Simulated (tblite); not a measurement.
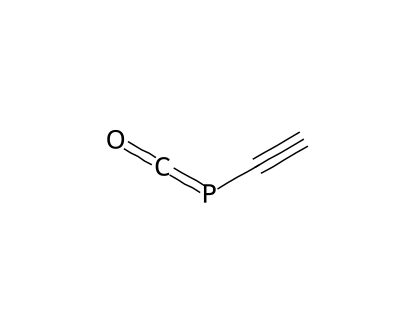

(Drawn from a calculation with tblite.)

### Give its SMILES.

C#CP=C=O

### Give the formula, hydrogens included.

C3HOP.

### An optimisation with GFN2-xTB gave a structure of which point group?

Cs.

Cost: the GFN2-xTB harmonic vibrations run behind this (6 atoms in its input) took 0.06 s (wall time) on one thread of Arm Neoverse V2, with a peak memory of 0.18 GiB. The host was shared, so the time is rough.
